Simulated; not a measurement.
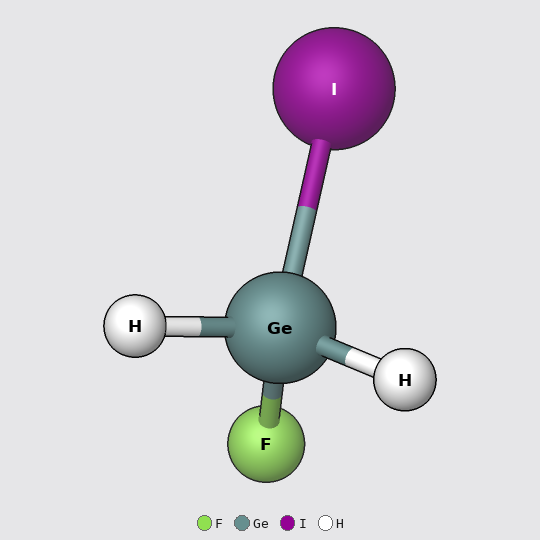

The structure as it stands in the input.

The calculation was set up as follows.

```yaml
crystal:
  periodic: [false, false, false]
  atoms:
    - {symbol: F, position_ang: [-0.265395, -0.807048, 1.494545]}
    - {symbol: Ge, position_ang: [0.193992, -0.103245, -0.022083]}
    - {symbol: I, position_ang: [-1.690533, 1.351089, -0.758130]}
    - {symbol: H, position_ang: [0.375259, -1.262075, -1.004884]}
    - {symbol: H, position_ang: [1.436479, 0.747780, 0.249251]}
basis:
  gaussian: {orbitals: def2-SVP}
hamiltonian: {xc: {name: r2SCAN}, dispersion: d3bjatm}
md: {timestep: 2 fs, n_steps: 20, ensemble: nve, temperature: 1500, initial_velocities: maxwell_boltzmann, seed: 196}
```

Command:

```sh
dft run in.yaml --threads 2 --pin off --events-out ev --progress --plain --max-ram 32768MiB --backend cpu
```

What the program printed (its end):

```
mean field -67362.48751550 eV, -2475.5257562607 hartree, gradient 6.6e-5 eV, S^2 0.000000; 1 other end points of the search recorded, 0 dependent functions left out
the calculation of the forces begins
reference -67362.48752355 eV, -2475.5257565566 hartree; 34, 34 occupied and 48, 48 virtual orbitals, 931 factors
md step    20: t =    40.00 fs  T =   488.3 K  F+E_penalty+E_count = -67362.51299054 eV  E_kin = 0.189356 eV  conserved = -67362.32363453 eV  (26 SCF iters, 3 dispersion substeps)
Total energy: -67362.51299859 eV, -2475.5266927469 hartree
Atom 0 at     0.023044    -0.974954     1.580502 Å, force    -0.665204    -0.286803    -0.411253 eV/Å
Atom 1 at     0.195872    -0.161616     0.045345 Å, force     1.213190     1.425480     0.048774 eV/Å
Atom 2 at    -1.735353     1.408529    -0.810828 Å, force     0.702926    -0.717510     0.576828 eV/Å
Atom 3 at     0.419019    -1.116875    -1.189165 Å, force    -0.100025     0.191891     0.776501 eV/Å
Atom 4 at     1.463636     0.741544     0.589502 Å, force    -1.150887    -0.613058    -0.990850 eV/Å
Dipole moment:     0.229347    -0.054171    -0.279832 e Å
```

Self-consistency was reached.

The calculation behind this (5 atoms in its input) took 66 s of wall time on 2 threads (processor not recorded). The program was a development build.
